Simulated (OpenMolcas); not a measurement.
**A workflow on SnNH4Cl (SMILES [NH2][SnH2][Cl])**

Wanted: the energy (HF/ANO-R0), then the energy (CASSCF(2,2)/ANO-R1), then an energy scan (CASPT2(2,2)/ANO-R1), then an energy scan (SC-NEVPT2(2,2)/ANO-R1), then an energy scan (MC-PDFT[tPBE](2,2)/ANO-R1) of SnNH4Cl. 

The results are computed with OpenMolcas 26.06.

## Step 1: The system as given

The species is SnNH4Cl (7 atoms), meant as a singlet with charge 0. SMILES: `[NH2][SnH2][Cl]`. Geometry: relaxed at PBE0-D4/def2-TZVP. This is one conformer, not always the lowest.

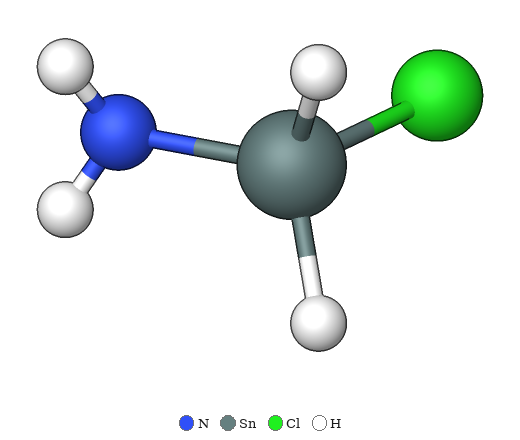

Viewed from a chosen angle; nitrogen blue, tin teal, chlorine green, hydrogen white.

## Step 2: A single-point energy at HF/ANO-R0 (sfX2C) (run 1)

File mol.xyz:

```xyz
7

N     -0.972800    -0.020100    -0.835200
Sn     0.562300     0.041400     0.449100
Cl     0.846400    -2.133500     1.251000
H     -1.803500     0.485500    -0.566500
H     -0.756400     0.165200    -1.803000
H      0.172800     0.976800     1.814600
H      2.012400     0.416800    -0.355700
```

File step1.inp:

```
&GATEWAY
 COORD = mol.xyz
 BASIS = ANO-R0
 GROUP = NoSym

&SEWARD

&SCF
 PRORBITALS = 0

&LOCALISATION
 OCCUPIED
 FREEZE
 PIPEK-MEZEY

&LOCALISATION
 FILEORB = $Project.LocOrb
 VIRTUAL
 PIPEK-MEZEY
```

Started as:

```sh
$ export MOLCAS_MEM=1860
$ pymolcas step1.inp > step1.log
```

The program printed, cut to the lines that bear on the results:

```text
--- Start Module: gateway ---
[...]
--- Stop Module: gateway /rc=_RC_ALL_IS_WELL_ ---
[...]
      Basis functions           45
[...]
       Convergence after  12 Iterations
[...]
::    Total SCF energy                              -6691.0935082602
[...]
      Total spin, S                                     0.0000000000
[...]
      Total electronic charge=   78.000000
      Total            charge=   -0.000000
[...]
      Dipole Moment (debye):
      Origin of the operator (angstrom)=    0.4801   -0.3925    0.4915
                   X= -1.6978E+00               Y=  1.6047E+00               Z= -1.8545E+00           Total=  2.9827E+00
      Quadrupole Moment (debye*angstrom):
[...]
--- Start Module: localisation ---
[...]
--- Stop Module: localisation /rc=_RC_ALL_IS_WELL_ ---
--- Start Module: localisation ---
[...]
--- Stop Module: localisation /rc=_RC_ALL_IS_WELL_ ---
[...]
```

Wall time 9.3 s (1 thread of Intel Xeon Platinum 8259CL at 2.50GHz (Skylake/Cascade Lake), shared host); peak memory 0.41 GiB.

## Step 3: The energy at CASSCF(2,2)/ANO-R1 (sfX2C, RICD fitting) (run 2)

mol.xyz is that of step 2.

File step2.input:

```
&gateway
  coord=mol.xyz
  basis=ANO-R0
  group=NoSym

&seward

&rasscf
  fileorb=$CurrDir/step1.LocOrb
  alter=2
  1 33 39
  1 40 42
  spin=1
  nactel=2 0 0
  inactive=38
  ras2=2
  orblisting=Nothing
>>> COPY $Project.RunFile RUNFIL1
>>> COPY $Project.RasOrb INPORB

&gateway
  coord=mol.xyz
  basis=ANO-R1
  group=NoSym
  ricd

&seward
>>> COPY $Project.RunFile RUNFIL2

&expbas

&rasscf
  fileorb=$Project.ExpOrb
  spin=1
  nactel=2 0 0
  inactive=38
  ras2=2
  orblisting=Nothing
```

Started as:

```sh
$ export MOLCAS_MEM=1860
$ pymolcas step2.input > step2.log
```

The program printed, cut to the lines that bear on the results:

```text
--- Start Module: gateway ---
[...]
      Basis functions           45
[...]
      Number of active orbitals                  2
[...]
      Spin quantum number                      0.0
[...]
      Active orbitals                            2
[...]
      Number of CSFs                             3
[...]
      Number of root(s) required                 1
[...]
      Convergence after 19 iterations
[...]
      printout of CI-coefficients larger than  0.05 for root  1
      energy=   -6691.106764
      conf/sym  11     Coeff  Weight
             1  20   0.99520 0.99043
             3  02  -0.09781 0.00957
      Natural orbitals and occupation numbers for root  1
      sym 1:   1.980865   0.019135
      ************************************************************************************************************************
      *                                                    Final results                                                     *
[...]
::    RASSCF root number  1 Total energy:  -6691.10676365
[...]
      Basis functions           95
[...]
      Convergence after 18 iterations
[...]
::    RASSCF root number  1 Total energy:  -6691.62840576
[...]
      Total electronic charge=   78.000000
      Total            charge=   -0.000000
[...]
```

Wall time 38 s (1 thread of Intel Xeon Platinum 8259CL at 2.50GHz (Skylake/Cascade Lake), shared host); peak memory 0.41 GiB.

## Step 4: The energy along one coordinate at CASPT2(2,2)/ANO-R1 (sfX2C, RICD fitting, ipea shift 0.25 Eh, pt2 variant SS) (run 3)

File step3.input:

```
>>> COPY $CurrDir/step2.RasOrb $Project.RasOrb
>>> ForEach K in (1, 2, 3, 4, 5, 6, 7, 8, 9)

&GATEWAY
  Coord = $CurrDir/point$K.xyz
  Basis = ANO-R1
  Group = NoSym
  RICD

&SEWARD

&RASSCF
  FileOrb = $Project.RasOrb
  Spin = 1
  Nactel = 2 0 0
  Inactive = 38
  Ras2 = 2
  OrbListing = Nothing

&CASPT2
  Imaginary = 0.2
  Frozen = 24
>>> EndDo
```

Started as:

```sh
$ export MOLCAS_MEM=1860
$ pymolcas step3.input > step3.log
```

The program printed:

```text
--- Start Module: gateway ---

                                              &GATEWAY

                       available to each process: 1.9 GB of memory, 1 thread

++    Symmetry information:
      ---------------------

                    Character Table for C1

                             E
                    a        1  x, y, xy, Rz, z, xz, Ry, yz, Rx, I
--

++    Basis set information:
      ----------------------

      Basis set label: N.ANO-R...3S2P1D.

      Electronic valence basis set:
      ------------------
      Associated Effective Charge   7.000000 au
      Associated Actual Charge      7.000000 au
      Nuclear Model: Finite nucleus - Gaussian distribution
        Gaussian exponent, Xi/bohr**(-2):  6.28656E+08

      Shell  nPrim  nBasis  Cartesian Spherical Contaminant
         s      13       3        X
         p       8       2        X
         d       4       1                 X

      Basis set label: SN.ANO-R...6S5P3D1F.

      Electronic valence basis set:
      ------------------
      Associated Effective Charge  50.000000 au
      Associated Actual Charge     50.000000 au
      Nuclear Model: Finite nucleus - Gaussian distribution
        Gaussian exponent, Xi/bohr**(-2):  1.90677E+08

      Shell  nPrim  nBasis  Cartesian Spherical Contaminant
         s      23       6        X
         p      18       5        X
         d      12       3                 X
         f       6       1                 X

      Basis set label: CL.ANO-R...4S3P1D.

      Electronic valence basis set:
      ------------------
      Associated Effective Charge  17.000000 au
      Associated Actual Charge     17.000000 au
      Nuclear Model: Finite nucleus - Gaussian distribution
        Gaussian exponent, Xi/bohr**(-2):  3.84638E+08

      Shell  nPrim  nBasis  Cartesian Spherical Contaminant
         s      17       4        X
         p      11       3        X
         d       7       1                 X

      Basis set label: H.ANO-R...2S1P.

      Electronic valence basis set:
      ------------------
      Associated Effective Charge   1.000000 au
      Associated Actual Charge      1.000000 au
      Nuclear Model: Finite nucleus - Gaussian distribution
        Gaussian exponent, Xi/bohr**(-2):  2.12482E+09

      Shell  nPrim  nBasis  Cartesian Spherical Contaminant
         s       7       2        X
         p       4       1        X
--

++    Molecular structure info:
      -------------------------

                    ************************************************
                    **** Cartesian Coordinates / bohr, angstrom ****
                    ************************************************

     Center  Label                x              y              z                     x              y              z
        1      N1              -1.995330       0.057576      -1.527515             -1.055883       0.030468      -0.808326
        2      SN2              0.905589       0.173794       0.899461              0.479217       0.091968       0.475974
        3      CL3              1.442460      -3.936171       2.414832              0.763317      -2.082932       1.277874
        4      H4              -3.408121       0.917462      -1.070530             -1.803500       0.485500      -0.566500
        5      H5              -1.586393       0.407742      -3.356392             -0.839483       0.215768      -1.776126
        6      H6               0.169541       1.941444       3.479882              0.089717       1.027368       1.841474
        7      H7               3.645881       0.883198      -0.621391              1.929317       0.467368      -0.328826

                    ***************************************
                    *    InterNuclear Distances / bohr    *
                    ***************************************

               1 N1            2 SN2           3 CL3           4 H4            5 H5            6 H6
    1 N1       0.000000
    2 SN2      3.784051        0.000000
    3 CL3      6.581072        4.413207        0.000000
    4 H4       1.715872        4.800208        7.696339        0.000000
    5 H5       1.906472        4.937305        7.832660        2.967098        0.000000
    6 H6       5.771450        3.213242        6.107456        5.878303        7.222892        0.000000
    7 H7       5.772865        3.213323        6.107375        7.068369        5.923088        5.479531

               7 H7
    7 H7       0.000000

                    *******************************************
                    *    InterNuclear Distances / angstrom    *
                    *******************************************

               1 N1            2 SN2           3 CL3           4 H4            5 H5            6 H6
    1 N1       0.000000
    2 SN2      2.002434        0.000000
    3 CL3      3.482553        2.335369        0.000000
    4 H4       0.908001        2.540161        4.072727        0.000000
    5 H5       1.008862        2.612709        4.144865        1.570121        0.000000
    6 H6       3.054120        1.700375        3.231926        3.110664        3.822190        0.000000
    7 H7       3.054868        1.700417        3.231884        3.740420        3.134363        2.899643

               7 H7
    7 H7       0.000000

[... 149 lines left out ...]
      Convergence after 12 iterations
[... 12 lines left out ...]
      conf/sym  11     Coeff  Weight
[... 14 lines left out ...]
      RASSCF energy for state  1                  -6691.61581020
[... 42 lines left out ...]
      Dipole Moment (debye):
[... 128 lines left out ...]
      Imaginary shift                            0.20
[... 49 lines left out ...]
      Total energy:           -6692.3497861696
[... 296 lines left out ...]
                                         RASSCF iterations: Energy and convergence statistics
[... 22 lines left out ...]
      energy=   -6691.628407
[... 11 lines left out ...]
++    Final optimization conditions:
[... 17 lines left out ...]
      Von Neumann Entropy (Root   1) =  0.06944
[... 115 lines left out ...]
 ###    WARNING: User changed nr of frozen orbitals.                         ###
[... 89 lines left out ...]
      Reference energy:       -6691.6284070840
[... 230 lines left out ...]
      Nuclear repulsion energy =  374.67556413
[... 90 lines left out ...]
      printout of CI-coefficients larger than  0.05 for root  1
[... 9 lines left out ...]
      *                                                    Final results                                                     *
[... 19 lines left out ...]
::    RASSCF root number  1 Total energy:  -6691.62261014
[... 104 lines left out ...]
      Spin density orbitals for root   1 are written to the SPDORB.1 file
[... 99 lines left out ...]
  FINAL CASPT2 RESULT:
[... 32 lines left out ...]
::    CASPT2 Root  1     Total energy:  -6692.35572225
[... 288 lines left out ...]
      Note: transformation to natural orbitals
[... 8 lines left out ...]
      Natural orbitals and occupation numbers for root  1
[... 20 lines left out ...]
      Final state energy(ies):
[... 106 lines left out ...]
      Natural orbitals for root   1 are written to the RASORB.1 file
[... 72 lines left out ...]
 Compute H0 matrices for state    1
[... 35 lines left out ...]
      Reference weight:           0.82803
[... 305 lines left out ...]
      Convergence after 15 iterations
[... 12 lines left out ...]
      conf/sym  11     Coeff  Weight
[... 14 lines left out ...]
      RASSCF energy for state  1                  -6691.55848646
[... 42 lines left out ...]
      Dipole Moment (debye):
[... 128 lines left out ...]
      Imaginary shift                            0.20
[... 50 lines left out ...]
      Total energy:           -6692.2873453274
[... 289 lines left out ...]
                                         RASSCF iterations: Energy and convergence statistics
[... 22 lines left out ...]
      energy=   -6691.515756
[... 11 lines left out ...]
++    Final optimization conditions:
[... 17 lines left out ...]
      Von Neumann Entropy (Root   1) =  0.41881
[... 115 lines left out ...]
 ###    WARNING: User changed nr of frozen orbitals.                         ###
[... 87 lines left out ...]
      Reference energy:       -6691.5157563744
[... 223 lines left out ...]
      Nuclear repulsion energy =  370.62685114
[... 90 lines left out ...]
      printout of CI-coefficients larger than  0.05 for root  1
[... 9 lines left out ...]
      *                                                    Final results                                                     *
[... 19 lines left out ...]
::    RASSCF root number  1 Total energy:  -6691.48371433
[... 104 lines left out ...]
      Spin density orbitals for root   1 are written to the SPDORB.1 file
[... 97 lines left out ...]
  FINAL CASPT2 RESULT:
[... 28 lines left out ...]
::    CASPT2 Root  1     Total energy:  -6692.20266761
[... 282 lines left out ...]
      Note: transformation to natural orbitals
[... 8 lines left out ...]
      Natural orbitals and occupation numbers for root  1
[... 20 lines left out ...]
      Final state energy(ies):
[... 106 lines left out ...]
      Natural orbitals for root   1 are written to the RASORB.1 file
[... 72 lines left out ...]
 Compute H0 matrices for state    1
[... 32 lines left out ...]
      Reference weight:           0.83093
[... 294 lines left out ...]
      Convergence after 13 iterations
[... 12 lines left out ...]
      conf/sym  11     Coeff  Weight
[... 14 lines left out ...]
      RASSCF energy for state  1                  -6691.46553550
[... 42 lines left out ...]
      Dipole Moment (debye):
[... 54 lines left out ...]
      NBO located      1.000 non-bonded electrons on atom SN2
      NBO located      1.000 non-bonded electrons on atom SN2
      NBO located      1.000 non-bonded electrons on atom SN2
      NBO located      1.000 non-bonded electrons on atom SN2
      NBO located      1.000 non-bonded electrons on atom SN2
      NBO located      1.000 non-bonded electrons on atom SN2
      NBO located      1.000 non-bonded electrons on atom SN2
      NBO located      1.013 non-bonded electrons on atom CL3
      NBO located      0.999 non-bonded electrons on atom CL3
      NBO located      1.000 non-bonded electrons on atom CL3
      NBO located      1.000 non-bonded electrons on atom CL3
      NBO located      1.000 non-bonded electrons on atom CL3
      NBO located      1.000 non-bonded electrons on atom CL3
      The remaining   10.428 electrons are to be considered as diffuse
--

--

      Average orbitals are written to the RASORB file
      Natural orbitals for root   1 are written to the RASORB.1 file
      Spin density orbitals for root   1 are written to the SPDORB.1 file

--- Stop Module: rasscf /rc=_RC_ALL_IS_WELL_ ---
--- Module rasscf spent 6 seconds ---

--- Start Module: caspt2 ---

                                              &CASPT2

                       available to each process: 1.9 GB of memory, 1 thread

 ###############################################################################
 ###    WARNING: User changed nr of frozen orbitals.                         ###
 ###############################################################################

++    Wave function specifications:
      -----------------------------

      Number of closed shell electrons          28
      Number of electrons in active shells       2
      Max number of holes in RAS1 space          0
      Max number of electrons in RAS3 space      0
      Number of inactive orbitals               14
      Number of active orbitals                  2
      Number of secondary orbitals              55
      Spin quantum number                      0.0
      State symmetry                             1
      Number of CSFs                             3
      Number of CASSCF root(s) available         1
      CASPT2 state passed to geometry opt.       1
      A file JOBMIX will be created
      This is a CASSCF or RASSCF reference function
--

++    Orbital specifications:
      -----------------------

      Symmetry species                           1
                                                 a
      Frozen orbitals                           24
      Inactive orbitals                         14
      Active orbitals                            2
      Secondary orbitals                        55
      Deleted orbitals                           0
      Number of basis functions                 95
--

++    CASPT2 specifications:
      ----------------------

      Type of calculation                        SS-CASPT2
      Fock operator                              state-specific
      IPEA shift                                 0.25
      Real shift                                 0.00
      Imaginary shift                            0.20
      The input orbitals will be transformed to quasi-canonical
--

--------------------------------------------------------------------------------
 Estimated memory requirements:
  POLY3 :                   250070
  RHS:                      593564
  SIGMA :                   573400
  PRPCTL:                        0
 Available workspace:    232486506

++ CASPT2 computation for group   1

********************************************************************************
 Multi-State initialization phase begins for group   1
--------------------------------------------------------------------------------
********************************************************************************
 Compute H0 matrices for state    1
--------------------------------------------------------------------------------
--------------------------------------------------------------------------------
 H0 matrices have been computed.

********************************************************************************
  CASPT2 EQUATION SOLUTION
--------------------------------------------------------------------------------

  Total nr of CASPT2 parameters:
   Before reduction:      416318
   After  reduction:      407958

 Variance of |WF0>:       3.1564998572

 The contributions to the second order correlation energy in atomic units.
-----------------------------------------------------------------------------------------------------------------------------
  IT.      VJTU        VJTI        ATVX        AIVX        VJAI        BVAT        BJAT        BJAI        TOTAL       RNORM
-----------------------------------------------------------------------------------------------------------------------------
   1     0.000000   -0.000029   -0.000000   -0.008300   -0.010131   -0.000116   -0.040265   -0.649516   -0.708357    0.001099
   2     0.000000   -0.000030   -0.000000   -0.008327   -0.010136   -0.000116   -0.040320   -0.649526   -0.708454    0.000104
   3     0.000000   -0.000030   -0.000000   -0.008327   -0.010136   -0.000116   -0.040321   -0.649526   -0.708455    0.000019
   4     0.000000   -0.000030   -0.000000   -0.008327   -0.010136   -0.000116   -0.040320   -0.649525   -0.708454    0.000002
-----------------------------------------------------------------------------------------------------------------------------

  FINAL CASPT2 RESULT:

      Reference energy:       -6691.4655354985
      E2 (Non-variational):      -0.7084538572
      Shift correction:          -0.0029767982
      E2 (Variational):          -0.7114306554
      Total energy:           -6692.1769661539
      Residual norm:              0.0000002584
      Reference weight:           0.83206

      Contributions to the CASPT2 correlation energy
      Active & Virtual Only:         -0.0001157860
      One Inactive Excited:          -0.0486471964
      Two Inactive Excited:          -0.6596908748

++ Denominators, etc.
--------------------------------------------------------------------------------------------------------------
 Report on small energy denominators, large coefficients, and large energy contributions.
CASE  SYMM ACTIVE-MIX  NON-ACTIVE INDICES          DENOMINATOR     RHS VALUE       COEFFICIENT     CONTRIBUTION
BJAIP    1  Se1.057 In1.037 Se1.057 In1.037         2.38247371      0.06191544     -0.02580636     -0.00159781
BJAIM    1  Se1.081 In1.027 Se1.086 In1.028         6.61649345      0.16822488     -0.02540191     -0.00427323
BJAIM    1  Se1.056 In1.036 Se1.056 In1.037         2.39738612     -0.09222959      0.03820738     -0.00352385
--

   (Skipping property calculation,
    use PROP keyword to activate)
--

  Total CASPT2 energies:
::    CASPT2 Root  1     Total energy:  -6692.17696615

  A NEW JOBIPH FILE NAMED 'JOBMIX' IS PREPARED.
********************************************************************************
--- Stop Module: caspt2 /rc=_RC_ALL_IS_WELL_ ---
--- Module caspt2 spent 1 second ---

>>> END FOREACH

.##################.
.# Happy landing! #.
.##################.

    Timing: Wall=246.92 User=230.09 System=15.29
```

It took 4.1 min on 1 thread of Intel Xeon Platinum 8259CL at 2.50GHz (Skylake/Cascade Lake), shared host; peak memory 0.27 GiB.

The scan, from its lowest point:

```
H4–N1 (Å)  energy (kJ/mol)
    0.908             32.4
    1.009              0.0
    1.110             16.8
    1.261             84.3
    1.463            196.3
    1.715            320.1
    2.018            418.6
    2.421            472.1
    3.027            486.1
```

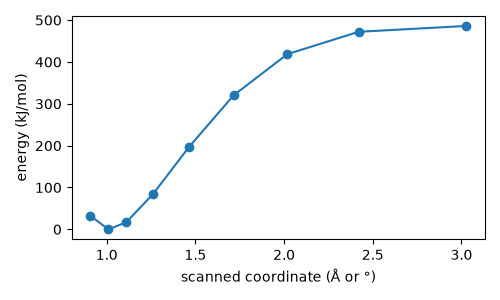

Energy along the scan.

(Continued in part 2 of 3.)
